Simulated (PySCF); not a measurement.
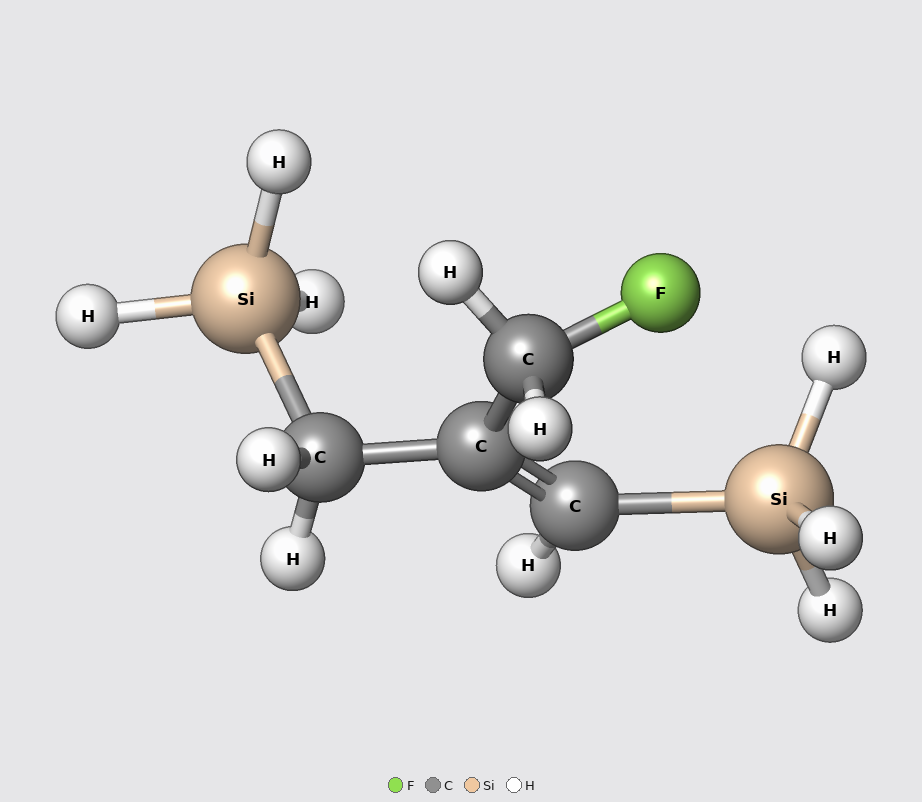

Rendered structure (ball-and-stick style). Multiple sticks mark multiple bonds (one Kekulé form).

The geometry was computed by an optimisation with GFN2-xTB. No frequency run is at hand to confirm it as a minimum.

**What is the molecular formula?**

C4H11FSi2, 18 atoms: 4 carbon, 11 hydrogen, 1 fluorine and 2 silicon.

**Name functional groups in it.**

Among them: alkene, C–F bond, Si–H bond.

**What is the point group of this geometry?**

C1.

**Count the bonded pairs by element.**

6 Si–H, 5 C–H, 3 C–C, 2 C–Si, 1 C–F.

**Write the SMILES.**

FC/C(=C\[SiH3])C[SiH3]

More results for the same structure follow; atom numbers are the same in all pictures, views and colours differ.

### Shape

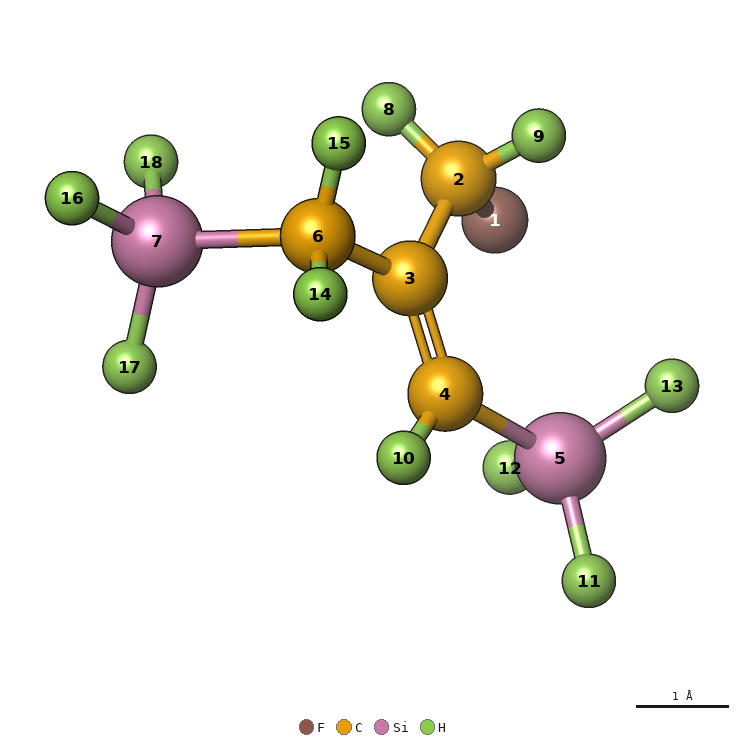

No frequency run is at hand to confirm it as a minimum.

**How are the neighbours of atom 3 arranged?**

C3 has 3 neighbours (C2 at 1.50, C4 at 1.33, C6 at 1.50 Å); the arrangement is trigonal planar.

**How are the neighbours of atom 7 arranged?**

Si7 has 4 neighbours (C6 at 1.91, H16 at 1.46, H17 at 1.46, H18 at 1.46 Å); the arrangement is tetrahedral.

**Describe the coordination of atom 2.**

C2 has 4 neighbours (F1 at 1.37, C3 at 1.50, H8 at 1.10, H9 at 1.10 Å); the arrangement is tetrahedral.

**What is the geometry at C6?**

C6 has 4 neighbours (C3 at 1.50, Si7 at 1.91, H14 at 1.09, H15 at 1.09 Å); the arrangement is tetrahedral.

**What is the dihedral angle C4–C3–C6–Si7?**

91° in size, that is about perpendicular.

### Dipole moment

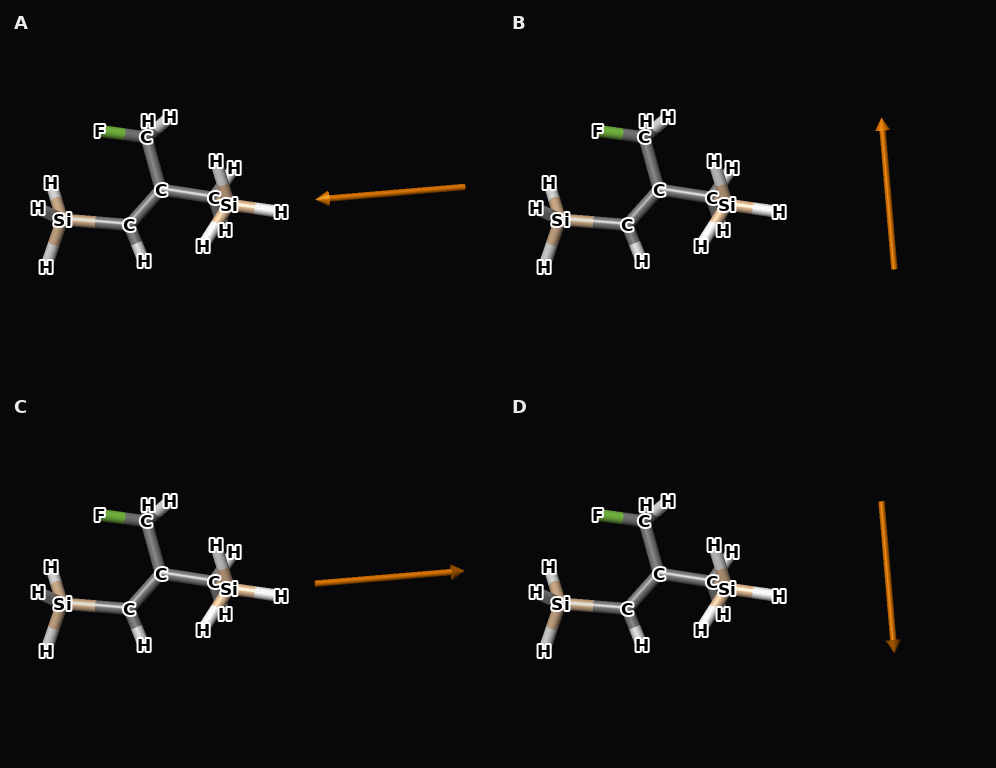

The same molecule four times, each with an arrow. No frequency run is at hand to confirm it as a minimum. Properties computed with ωB97X-D/def2-SVPD, gas phase (PySCF 2.14.0).

**Which arrow points along the dipole moment, from the negative to the positive end?**

C. The dipole moment is 2.64 D.

### Polarisability

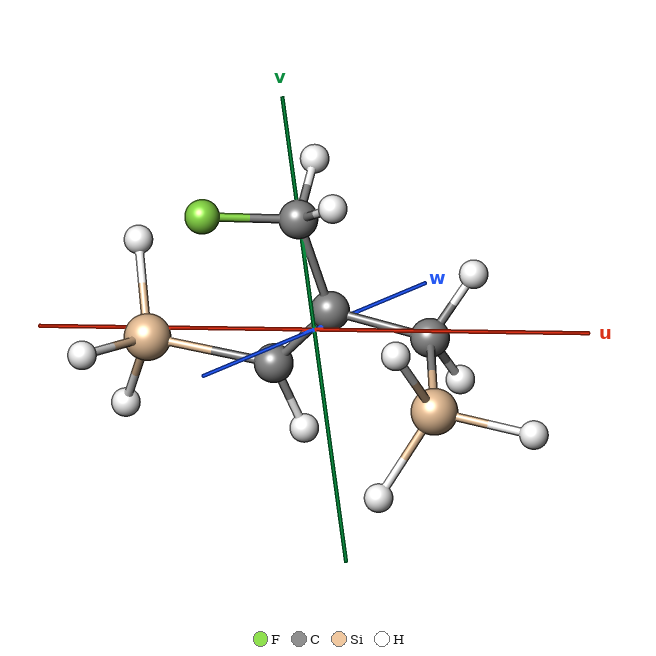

The lines u, v and w are the principal axes of the static dipole polarisability. No frequency run is at hand to confirm it as a minimum. Level of theory: ωB97X-D/def2-SVPD (PySCF 2.14.0).

**Along which axis is the molecule most polarisable, and along which least?**

Most along u, least along w.

**Give the three principal values.**

u 131.3, v 95.9, w 87.0 bohr³; mean 104.7, anisotropy 40.6 bohr³.

### Excitation

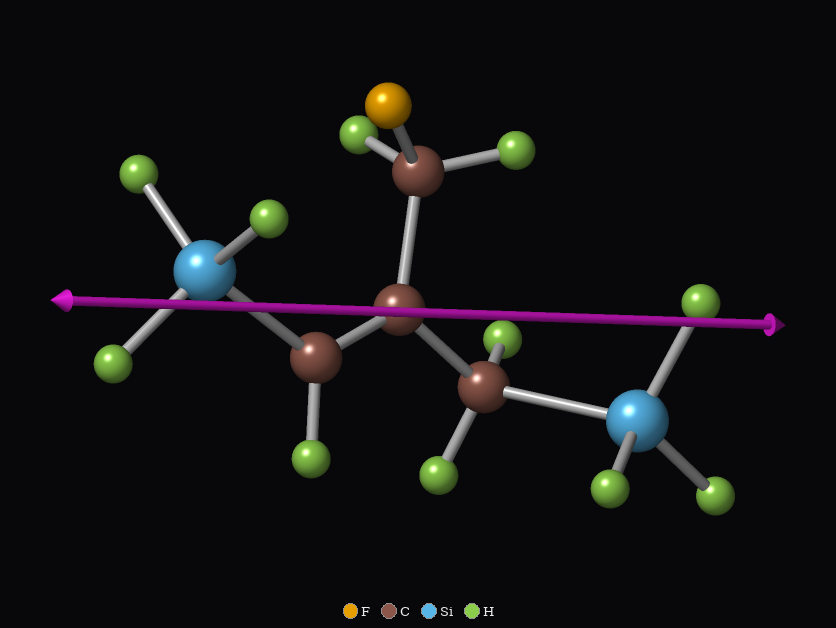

The double arrow shows the direction of the transition dipole to excited singlet state 1 (its length means nothing). No frequency run is at hand to confirm it as a minimum. Method: TDDFT ωB97X-D/def2-SVPD, vertical, gas phase, core orbitals frozen in the response (PySCF 2.14.0).

**Give its energy, strength and character.**

6.15 eV (202 nm), oscillator strength 0.43, mainly HOMO → LUMO (weight 0.96); transition dipole 4.28 D.

The geometry is semi-empirical. Around Si such bond lengths and angles can be off by a tenth of an ångström or more and by several degrees, and values that hang on the shape move with them.

Time and hardware: the TDDFT wB97X-D/def2-SVPD run behind this (18 atoms in its input) took 63 s of wall time on one thread of Intel Xeon Platinum 8488C, with a peak memory of 1.1 GiB. The host was shared with other jobs, which can slow a run.
